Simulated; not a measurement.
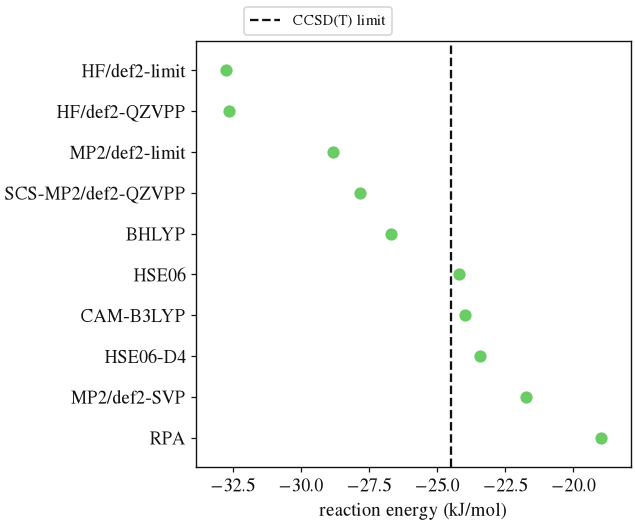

Electronic reaction energy of CH₆ClPSi (P[SiH2]CCl) + GaPH₄S (S[PH][GaH2]) → GaP₂H₅ (P[PH][GaH2]) + CH₅ClSSi (S[SiH2]CCl) (SMILES in brackets) at several levels (functionals in def2-TZVPP unless a basis is named), isolated molecules at PBE0-D4 triple-zeta geometries, minima by their frequencies, no zero-point or thermal terms. The line is frozen-core CCSD(T) at the basis limit (MP2 extrapolated from triple and quadruple zeta, plus CCSD(T) less MP2 in a smaller set). RPA holds a correlation term that converges slowly with the basis, so part of the distance to the limit is basis error. No dispersion term is added to BHLYP, HSE06 and CAM-B3LYP. The distance of SCS-MP2/def2-QZVPP and MP2/def2-SVP to the limit includes basis error.

**Which level comes closest to the line (CCSD(T) limit), and which misses most?**

Closest HSE06 (−24.2 kJ/mol), against −24.5 kJ/mol; farthest HF/def2-limit (−32.7 kJ/mol).

**What range do the values span, the line included?**

From −32.7 kJ/mol (HF/def2-limit) to −19.0 kJ/mol (RPA).

Note: no scalar relativity up to krypton; outer-core shells are correlated without core-valence functions, which makes the correlated values less sure; one conformer of each flexible molecule.
